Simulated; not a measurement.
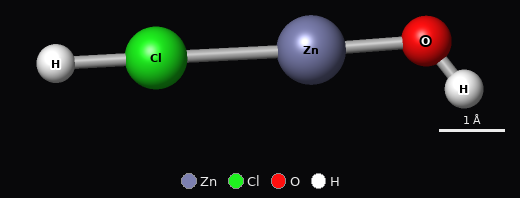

Fig. 1: The structure as given in the input (ball-and-stick view, seen on its broad side). Sticks mark near contacts.

# Run report: ZnH2ClO, molecular dynamics (part 1 of 3)

The run: molecular dynamics of ZnH2ClO, multiplicity 2. Method and program: UHF/def2-SVP.

It belongs to a series of runs on one base structure; here: dynamics from the highest image of the converged band.

## The input
```yaml
crystal:
  periodic: [false, false, false]
  atoms:
    - { symbol: Zn, position_ang: [0.143525, -0.078971, 0.094443] }
    - { symbol: Cl, position_ang: [0.082585, -0.039231, 2.509319] }
    - { symbol: O, position_ang: [0.231365, -0.085972, -1.698243] }
    - { symbol: H, position_ang: [-0.225241, -0.711295, -2.236609] }
    - { symbol: H, position_ang: [0.022467, -0.001931, 4.063989] }
magnetization:
  spin_polarized: true
  initial_magnetization: 1
basis:
  gaussian: { orbitals: def2-SVP }
hamiltonian:
  xc: hf
md:
  timestep: 0.5
  n_steps: 200
  ensemble: nve
  temperature: 100.0
  initial_velocities: maxwell_boltzmann
  seed: 6050
```

Machine: 1 thread of AMD EPYC (Zen 3), 32 GiB of memory available, shared host.

Launch command:
```bash
dft run input.yaml --threads 1 --pin off --max-ram 2048MiB --backend cpu --events-out ev --progress --plain --runs-dir out
```

## The program's output
```
Engine: dft, x86_64-unknown-linux-gnu
Functional definition: HF
  exchange = exact_x
  correlation = 0
738 factors; integrals over basis functions are off by at most 2.2e-4 eV
mean field evaluation 1: about -62930.9388 eV, gradient 2.9e1 eV
mean field evaluation 2: about -62930.9468 eV, gradient 2.9e1 eV
mean field evaluation 4: about -62934.7370 eV, gradient 2.7e0 eV
mean field evaluation 8: about -62934.9939 eV, gradient 3.2e-1 eV
mean field evaluation 16: about -62931.3585 eV, gradient 1.7e0 eV
mean field -62934.99587300 eV, -2312.8184394604 hartree, gradient 1.5e-5 eV, S^2 0.810864; 0 other end points of the search recorded, 0 dependent functions left out
the calculation of the forces begins
reference -62934.99587300 eV, -2312.8184394604 hartree; 29, 28 occupied and 44, 45 virtual orbitals, 738 factors
md step     0: t =     0.00 fs  T =   100.0 K  F+E_penalty+E_count = -62934.99587300 eV  E_kin = 0.038778 eV  conserved = -62934.95709500 eV  (45 SCF iters)
these checks for a lower state are left out or cut short: starts, cluster_reference, orbital_swaps, neighbouring_geometries, increment
738 factors; integrals over basis functions are off by at most 2.2e-4 eV
mean field -62934.99565179 eV, -2312.8184313312 hartree, gradient 1.3e-5 eV, S^2 0.811005; 0 other end points of the search recorded, 0 dependent functions left out
the calculation of the forces begins
reference -62934.99565179 eV, -2312.8184313312 hartree; 29, 28 occupied and 44, 45 virtual orbitals, 738 factors
md step     1: t =     0.50 fs  T =    99.4 K  F+E_penalty+E_count = -62934.99565179 eV  E_kin = 0.038564 eV  conserved = -62934.95708758 eV  (39 SCF iters)
[... from here on the SCF iterations and repeated set-up lines of each step are left out, up to the last step ...]
md step     2: t =     1.00 fs  T =    98.2 K  F+E_penalty+E_count = -62934.99515171 eV  E_kin = 0.038079 eV  conserved = -62934.95707295 eV  (39 SCF iters)
md step     3: t =     1.50 fs  T =    96.8 K  F+E_penalty+E_count = -62934.99459153 eV  E_kin = 0.037531 eV  conserved = -62934.95706011 eV  (39 SCF iters)
md step     4: t =     2.00 fs  T =    95.7 K  F+E_penalty+E_count = -62934.99416401 eV  E_kin = 0.037107 eV  conserved = -62934.95705712 eV  (39 SCF iters)
md step     5: t =     2.50 fs  T =    95.0 K  F+E_penalty+E_count = -62934.99391316 eV  E_kin = 0.036847 eV  conserved = -62934.95706583 eV  (39 SCF iters)
md step     6: t =     3.00 fs  T =    94.5 K  F+E_penalty+E_count = -62934.99370801 eV  E_kin = 0.036628 eV  conserved = -62934.95708026 eV  (40 SCF iters)
md step     7: t =     3.50 fs  T =    93.5 K  F+E_penalty+E_count = -62934.99333222 eV  E_kin = 0.036241 eV  conserved = -62934.95709092 eV  (39 SCF iters)
md step     8: t =     4.00 fs  T =    91.6 K  F+E_penalty+E_count = -62934.99262769 eV  E_kin = 0.035537 eV  conserved = -62934.95709105 eV  (40 SCF iters)
md step     9: t =     4.50 fs  T =    89.0 K  F+E_penalty+E_count = -62934.99159790 eV  E_kin = 0.034517 eV  conserved = -62934.95708055 eV  (40 SCF iters)
md step    10: t =     5.00 fs  T =    86.0 K  F+E_penalty+E_count = -62934.99040922 eV  E_kin = 0.033344 eV  conserved = -62934.95706560 eV  (39 SCF iters)
md step    11: t =     5.50 fs  T =    83.1 K  F+E_penalty+E_count = -62934.98929580 eV  E_kin = 0.032241 eV  conserved = -62934.95705472 eV  (40 SCF iters)
md step    12: t =     6.00 fs  T =    80.9 K  F+E_penalty+E_count = -62934.98842807 eV  E_kin = 0.031374 eV  conserved = -62934.95705379 eV  (39 SCF iters)
md step    13: t =     6.50 fs  T =    79.3 K  F+E_penalty+E_count = -62934.98782047 eV  E_kin = 0.030757 eV  conserved = -62934.95706309 eV  (40 SCF iters)
md step    14: t =     7.00 fs  T =    78.0 K  F+E_penalty+E_count = -62934.98732768 eV  E_kin = 0.030251 eV  conserved = -62934.95707702 eV  (38 SCF iters)
md step    15: t =     7.50 fs  T =    76.4 K  F+E_penalty+E_count = -62934.98673271 eV  E_kin = 0.029646 eV  conserved = -62934.95708696 eV  (39 SCF iters)
md step    16: t =     8.00 fs  T =    74.3 K  F+E_penalty+E_count = -62934.98588029 eV  E_kin = 0.028794 eV  conserved = -62934.95708620 eV  (38 SCF iters)
md step    17: t =     8.50 fs  T =    71.4 K  F+E_penalty+E_count = -62934.98478019 eV  E_kin = 0.027706 eV  conserved = -62934.95707420 eV  (38 SCF iters)
md step    18: t =     9.00 fs  T =    68.5 K  F+E_penalty+E_count = -62934.98361485 eV  E_kin = 0.026557 eV  conserved = -62934.95705749 eV  (38 SCF iters)
md step    19: t =     9.50 fs  T =    66.0 K  F+E_penalty+E_count = -62934.98263907 eV  E_kin = 0.025593 eV  conserved = -62934.95704587 eV  (38 SCF iters)
md step    20: t =    10.00 fs  T =    64.4 K  F+E_penalty+E_count = -62934.98203039 eV  E_kin = 0.024984 eV  conserved = -62934.95704594 eV  (38 SCF iters)
md step    21: t =    10.50 fs  T =    63.8 K  F+E_penalty+E_count = -62934.98178903 eV  E_kin = 0.024733 eV  conserved = -62934.95705643 eV  (38 SCF iters)
md step    22: t =    11.00 fs  T =    63.7 K  F+E_penalty+E_count = -62934.98175694 eV  E_kin = 0.024688 eV  conserved = -62934.95706901 eV  (37 SCF iters)
md step    23: t =    11.50 fs  T =    63.6 K  F+E_penalty+E_count = -62934.98174398 eV  E_kin = 0.024670 eV  conserved = -62934.95707395 eV  (44 SCF iters)
md step    24: t =    12.00 fs  T =    63.5 K  F+E_penalty+E_count = -62934.98167669 eV  E_kin = 0.024610 eV  conserved = -62934.95706628 eV  (38 SCF iters)
md step    25: t =    12.50 fs  T =    63.5 K  F+E_penalty+E_count = -62934.98167558 eV  E_kin = 0.024627 eV  conserved = -62934.95704826 eV  (38 SCF iters)
md step    26: t =    13.00 fs  T =    64.5 K  F+E_penalty+E_count = -62934.98202146 eV  E_kin = 0.024994 eV  conserved = -62934.95702737 eV  (37 SCF iters)
md step    27: t =    13.50 fs  T =    67.1 K  F+E_penalty+E_count = -62934.98304164 eV  E_kin = 0.026030 eV  conserved = -62934.95701133 eV  (37 SCF iters)
md step    28: t =    14.00 fs  T =    72.2 K  F+E_penalty+E_count = -62934.98499061 eV  E_kin = 0.027987 eV  conserved = -62934.95700365 eV  (37 SCF iters)
md step    29: t =    14.50 fs  T =    79.9 K  F+E_penalty+E_count = -62934.98799667 eV  E_kin = 0.030995 eV  conserved = -62934.95700143 eV  (37 SCF iters)
md step    30: t =    15.00 fs  T =    90.5 K  F+E_penalty+E_count = -62934.99210802 eV  E_kin = 0.035112 eV  conserved = -62934.95699636 eV  (38 SCF iters)
md step    31: t =    15.50 fs  T =   104.3 K  F+E_penalty+E_count = -62934.99742006 eV  E_kin = 0.040440 eV  conserved = -62934.95697991 eV  (38 SCF iters)
md step    32: t =    16.00 fs  T =   121.9 K  F+E_penalty+E_count = -62935.00421492 eV  E_kin = 0.047268 eV  conserved = -62934.95694714 eV  (37 SCF iters)
md step    33: t =    16.50 fs  T =   144.8 K  F+E_penalty+E_count = -62935.01303645 eV  E_kin = 0.056135 eV  conserved = -62934.95690105 eV  (36 SCF iters)
md step    34: t =    17.00 fs  T =   174.8 K  F+E_penalty+E_count = -62935.02464455 eV  E_kin = 0.067793 eV  conserved = -62934.95685200 eV  (36 SCF iters)
md step    35: t =    17.50 fs  T =   214.2 K  F+E_penalty+E_count = -62935.03986223 eV  E_kin = 0.083050 eV  conserved = -62934.95681208 eV  (35 SCF iters)
md step    36: t =    18.00 fs  T =   264.6 K  F+E_penalty+E_count = -62935.05939565 eV  E_kin = 0.102607 eV  conserved = -62934.95678902 eV  (35 SCF iters)
md step    37: t =    18.50 fs  T =   327.3 K  F+E_penalty+E_count = -62935.08372071 eV  E_kin = 0.126937 eV  conserved = -62934.95678337 eV  (35 SCF iters)
md step    38: t =    19.00 fs  T =   403.0 K  F+E_penalty+E_count = -62935.11307768 eV  E_kin = 0.156287 eV  conserved = -62934.95679108 eV  (35 SCF iters)
md step    39: t =    19.50 fs  T =   491.8 K  F+E_penalty+E_count = -62935.14753447 eV  E_kin = 0.190726 eV  conserved = -62934.95680866 eV  (34 SCF iters)
md step    40: t =    20.00 fs  T =   593.6 K  F+E_penalty+E_count = -62935.18703613 eV  E_kin = 0.230199 eV  conserved = -62934.95683711 eV  (34 SCF iters)
md step    41: t =    20.50 fs  T =   707.9 K  F+E_penalty+E_count = -62935.23138233 eV  E_kin = 0.274501 eV  conserved = -62934.95688132 eV  (34 SCF iters)
md step    42: t =    21.00 fs  T =   833.4 K  F+E_penalty+E_count = -62935.28014045 eV  E_kin = 0.323195 eV  conserved = -62934.95694585 eV  (33 SCF iters)
md step    43: t =    21.50 fs  T =   968.4 K  F+E_penalty+E_count = -62935.33255613 eV  E_kin = 0.375526 eV  conserved = -62934.95703055 eV  (34 SCF iters)
md step    44: t =    22.00 fs  T =  1109.9 K  F+E_penalty+E_count = -62935.38753400 eV  E_kin = 0.430406 eV  conserved = -62934.95712812 eV  (34 SCF iters)
md step    45: t =    22.50 fs  T =  1254.6 K  F+E_penalty+E_count = -62935.44373082 eV  E_kin = 0.486505 eV  conserved = -62934.95722532 eV  (34 SCF iters)
md step    46: t =    23.00 fs  T =  1398.8 K  F+E_penalty+E_count = -62935.49974877 eV  E_kin = 0.542442 eV  conserved = -62934.95730667 eV  (33 SCF iters)
md step    47: t =    23.50 fs  T =  1539.6 K  F+E_penalty+E_count = -62935.55436815 eV  E_kin = 0.597008 eV  conserved = -62934.95736052 eV  (34 SCF iters)
md step    48: t =    24.00 fs  T =  1674.5 K  F+E_penalty+E_count = -62935.60672905 eV  E_kin = 0.649345 eV  conserved = -62934.95738405 eV  (113 SCF iters)
md step    49: t =    24.50 fs  T =  1802.6 K  F+E_penalty+E_count = -62935.65638541 eV  E_kin = 0.699001 eV  conserved = -62934.95738399 eV  (33 SCF iters)
md step    50: t =    25.00 fs  T =  1923.4 K  F+E_penalty+E_count = -62935.70321282 eV  E_kin = 0.745839 eV  conserved = -62934.95737342 eV  (34 SCF iters)
md step    51: t =    25.50 fs  T =  2036.9 K  F+E_penalty+E_count = -62935.74722591 eV  E_kin = 0.789862 eV  conserved = -62934.95736395 eV  (34 SCF iters)
md step    52: t =    26.00 fs  T =  2143.1 K  F+E_penalty+E_count = -62935.78842883 eV  E_kin = 0.831057 eV  conserved = -62934.95737208 eV  (34 SCF iters)
md step    53: t =    26.50 fs  T =  2241.8 K  F+E_penalty+E_count = -62935.82671157 eV  E_kin = 0.869343 eV  conserved = -62934.95736878 eV  (34 SCF iters)
md step    54: t =    27.00 fs  T =  2332.9 K  F+E_penalty+E_count = -62935.86199435 eV  E_kin = 0.904636 eV  conserved = -62934.95735849 eV  (35 SCF iters)
md step    55: t =    27.50 fs  T =  2416.2 K  F+E_penalty+E_count = -62935.89430305 eV  E_kin = 0.936967 eV  conserved = -62934.95733619 eV  (35 SCF iters)
md step    56: t =    28.00 fs  T =  2492.5 K  F+E_penalty+E_count = -62935.92385849 eV  E_kin = 0.966555 eV  conserved = -62934.95730335 eV  (34 SCF iters)
md step    57: t =    28.50 fs  T =  2562.8 K  F+E_penalty+E_count = -62935.95105264 eV  E_kin = 0.993785 eV  conserved = -62934.95726729 eV  (35 SCF iters)
md step    58: t =    29.00 fs  T =  2628.0 K  F+E_penalty+E_count = -62935.97633582 eV  E_kin = 1.019099 eV  conserved = -62934.95723684 eV  (34 SCF iters)
md step    59: t =    29.50 fs  T =  2689.3 K  F+E_penalty+E_count = -62936.00007916 eV  E_kin = 1.042861 eV  conserved = -62934.95721785 eV  (35 SCF iters)
md step    60: t =    30.00 fs  T =  2747.1 K  F+E_penalty+E_count = -62936.02248438 eV  E_kin = 1.065274 eV  conserved = -62934.95721028 eV  (34 SCF iters)
md step    61: t =    30.50 fs  T =  2801.5 K  F+E_penalty+E_count = -62936.04358470 eV  E_kin = 1.086376 eV  conserved = -62934.95720857 eV  (35 SCF iters)
md step    62: t =    31.00 fs  T =  2852.5 K  F+E_penalty+E_count = -62936.06333269 eV  E_kin = 1.106128 eV  conserved = -62934.95720460 eV  (35 SCF iters)
md step    63: t =    31.50 fs  T =  2899.9 K  F+E_penalty+E_count = -62936.08172585 eV  E_kin = 1.124533 eV  conserved = -62934.95719245 eV  (35 SCF iters)
md step    64: t =    32.00 fs  T =  2944.3 K  F+E_penalty+E_count = -62936.09889683 eV  E_kin = 1.141724 eV  conserved = -62934.95717236 eV  (34 SCF iters)
md step    65: t =    32.50 fs  T =  2986.1 K  F+E_penalty+E_count = -62936.11510969 eV  E_kin = 1.157959 eV  conserved = -62934.95715088 eV  (35 SCF iters)
md step    66: t =    33.00 fs  T =  3026.3 K  F+E_penalty+E_count = -62936.13065842 eV  E_kin = 1.173521 eV  conserved = -62934.95713713 eV  (34 SCF iters)
md step    67: t =    33.50 fs  T =  3065.1 K  F+E_penalty+E_count = -62936.14572759 eV  E_kin = 1.188591 eV  conserved = -62934.95713656 eV  (34 SCF iters)
md step    68: t =    34.00 fs  T =  3102.7 K  F+E_penalty+E_count = -62936.16030741 eV  E_kin = 1.203160 eV  conserved = -62934.95714701 eV  (33 SCF iters)
md step    69: t =    34.50 fs  T =  3138.5 K  F+E_penalty+E_count = -62936.17422294 eV  E_kin = 1.217062 eV  conserved = -62934.95716067 eV  (33 SCF iters)
md step    70: t =    35.00 fs  T =  3172.1 K  F+E_penalty+E_count = -62936.18725620 eV  E_kin = 1.230088 eV  conserved = -62934.95716835 eV  (33 SCF iters)
md step    71: t =    35.50 fs  T =  3203.2 K  F+E_penalty+E_count = -62936.19928396 eV  E_kin = 1.242118 eV  conserved = -62934.95716562 eV  (31 SCF iters)
md step    72: t =    36.00 fs  T =  3231.7 K  F+E_penalty+E_count = -62936.21034398 eV  E_kin = 1.253189 eV  conserved = -62934.95715517 eV  (32 SCF iters)
md step    73: t =    36.50 fs  T =  3258.2 K  F+E_penalty+E_count = -62936.22059625 eV  E_kin = 1.263452 eV  conserved = -62934.95714424 eV  (33 SCF iters)
md step    74: t =    37.00 fs  T =  3283.0 K  F+E_penalty+E_count = -62936.23021118 eV  E_kin = 1.273071 eV  conserved = -62934.95714028 eV  (31 SCF iters)
md step    75: t =    37.50 fs  T =  3306.3 K  F+E_penalty+E_count = -62936.23925231 eV  E_kin = 1.282105 eV  conserved = -62934.95714721 eV  (31 SCF iters)
md step    76: t =    38.00 fs  T =  3327.8 K  F+E_penalty+E_count = -62936.24761755 eV  E_kin = 1.290455 eV  conserved = -62934.95716287 eV  (31 SCF iters)
md step    77: t =    38.50 fs  T =  3347.0 K  F+E_penalty+E_count = -62936.25507136 eV  E_kin = 1.297891 eV  conserved = -62934.95718052 eV  (33 SCF iters)
md step    78: t =    39.00 fs  T =  3363.1 K  F+E_penalty+E_count = -62936.26135048 eV  E_kin = 1.304159 eV  conserved = -62934.95719197 eV  (33 SCF iters)
md step    79: t =    39.50 fs  T =  3375.9 K  F+E_penalty+E_count = -62936.26628881 eV  E_kin = 1.309096 eV  conserved = -62934.95719265 eV  (33 SCF iters)
md step    80: t =    40.00 fs  T =  3385.2 K  F+E_penalty+E_count = -62936.26988879 eV  E_kin = 1.312705 eV  conserved = -62934.95718421 eV  (33 SCF iters)
md step    81: t =    40.50 fs  T =  3391.4 K  F+E_penalty+E_count = -62936.27229362 eV  E_kin = 1.315119 eV  conserved = -62934.95717429 eV  (33 SCF iters)
md step    82: t =    41.00 fs  T =  3395.0 K  F+E_penalty+E_count = -62936.27365946 eV  E_kin = 1.316499 eV  conserved = -62934.95716082 eV  (33 SCF iters)
md step    83: t =    41.50 fs  T =  3396.0 K  F+E_penalty+E_count = -62936.27406083 eV  E_kin = 1.316891 eV  conserved = -62934.95717010 eV  (32 SCF iters)
md step    84: t =    42.00 fs  T =  3394.1 K  F+E_penalty+E_count = -62936.27335924 eV  E_kin = 1.316171 eV  conserved = -62934.95718779 eV  (32 SCF iters)
md step    85: t =    42.50 fs  T =  3388.8 K  F+E_penalty+E_count = -62936.27129964 eV  E_kin = 1.314095 eV  conserved = -62934.95720507 eV  (32 SCF iters)
md step    86: t =    43.00 fs  T =  3379.3 K  F+E_penalty+E_count = -62936.26763179 eV  E_kin = 1.310418 eV  conserved = -62934.95721378 eV  (32 SCF iters)
md step    87: t =    43.50 fs  T =  3365.4 K  F+E_penalty+E_count = -62936.26223898 eV  E_kin = 1.305028 eV  conserved = -62934.95721085 eV  (32 SCF iters)
md step    88: t =    44.00 fs  T =  3347.2 K  F+E_penalty+E_count = -62936.25518578 eV  E_kin = 1.297986 eV  conserved = -62934.95719972 eV  (32 SCF iters)
md step    89: t =    44.50 fs  T =  3325.3 K  F+E_penalty+E_count = -62936.24666310 eV  E_kin = 1.289475 eV  conserved = -62934.95718806 eV  (32 SCF iters)
md step    90: t =    45.00 fs  T =  3300.0 K  F+E_penalty+E_count = -62936.23686996 eV  E_kin = 1.279687 eV  conserved = -62934.95718328 eV  (32 SCF iters)
md step    91: t =    45.50 fs  T =  3271.7 K  F+E_penalty+E_count = -62936.22590134 eV  E_kin = 1.268713 eV  conserved = -62934.95718803 eV  (32 SCF iters)
md step    92: t =    46.00 fs  T =  3240.3 K  F+E_penalty+E_count = -62936.21370469 eV  E_kin = 1.256505 eV  conserved = -62934.95719933 eV  (32 SCF iters)
md step    93: t =    46.50 fs  T =  3205.2 K  F+E_penalty+E_count = -62936.20012656 eV  E_kin = 1.242917 eV  conserved = -62934.95721003 eV  (32 SCF iters)
md step    94: t =    47.00 fs  T =  3166.3 K  F+E_penalty+E_count = -62936.18502543 eV  E_kin = 1.227814 eV  conserved = -62934.95721191 eV  (32 SCF iters)
md step    95: t =    47.50 fs  T =  3123.4 K  F+E_penalty+E_count = -62936.16839241 eV  E_kin = 1.211191 eV  conserved = -62934.95720157 eV  (32 SCF iters)
md step    96: t =    48.00 fs  T =  3077.1 K  F+E_penalty+E_count = -62936.15040524 eV  E_kin = 1.193223 eV  conserved = -62934.95718217 eV  (32 SCF iters)
md step    97: t =    48.50 fs  T =  3028.1 K  F+E_penalty+E_count = -62936.13137964 eV  E_kin = 1.174217 eV  conserved = -62934.95716217 eV  (31 SCF iters)
md step    98: t =    49.00 fs  T =  2977.2 K  F+E_penalty+E_count = -62936.11163994 eV  E_kin = 1.154490 eV  conserved = -62934.95715015 eV  (31 SCF iters)
md step    99: t =    49.50 fs  T =  2925.0 K  F+E_penalty+E_count = -62936.09138946 eV  E_kin = 1.134240 eV  conserved = -62934.95714900 eV  (32 SCF iters)
md step   100: t =    50.00 fs  T =  2871.5 K  F+E_penalty+E_count = -62936.07066739 eV  E_kin = 1.113514 eV  conserved = -62934.95715386 eV  (28 SCF iters)
md step   101: t =    50.50 fs  T =  2816.7 K  F+E_penalty+E_count = -62936.04942242 eV  E_kin = 1.092267 eV  conserved = -62934.95715550 eV  (28 SCF iters)
md step   102: t =    51.00 fs  T =  2760.6 K  F+E_penalty+E_count = -62936.02765312 eV  E_kin = 1.070507 eV  conserved = -62934.95714648 eV  (29 SCF iters)
md step   103: t =    51.50 fs  T =  2703.6 K  F+E_penalty+E_count = -62936.00552186 eV  E_kin = 1.048396 eV  conserved = -62934.95712564 eV  (28 SCF iters)
md step   104: t =    52.00 fs  T =  2646.5 K  F+E_penalty+E_count = -62935.98337213 eV  E_kin = 1.026274 eV  conserved = -62934.95709849 eV  (29 SCF iters)
md step   105: t =    52.50 fs  T =  2590.6 K  F+E_penalty+E_count = -62935.96164291 eV  E_kin = 1.004569 eV  conserved = -62934.95707372 eV  (28 SCF iters)
md step   106: t =    53.00 fs  T =  2536.7 K  F+E_penalty+E_count = -62935.94073357 eV  E_kin = 0.983675 eV  conserved = -62934.95705834 eV  (28 SCF iters)
md step   107: t =    53.50 fs  T =  2485.5 K  F+E_penalty+E_count = -62935.92089454 eV  E_kin = 0.963841 eV  conserved = -62934.95705400 eV  (29 SCF iters)
md step   108: t =    54.00 fs  T =  2437.3 K  F+E_penalty+E_count = -62935.90220101 eV  E_kin = 0.945145 eV  conserved = -62934.95705630 eV  (29 SCF iters)
```

The run behind this (5 atoms in its input) needed 4.2 min of wall time on one thread of AMD EPYC 7R43 (Zen 3). The machine was shared, so the time is rough. The program was a development build.
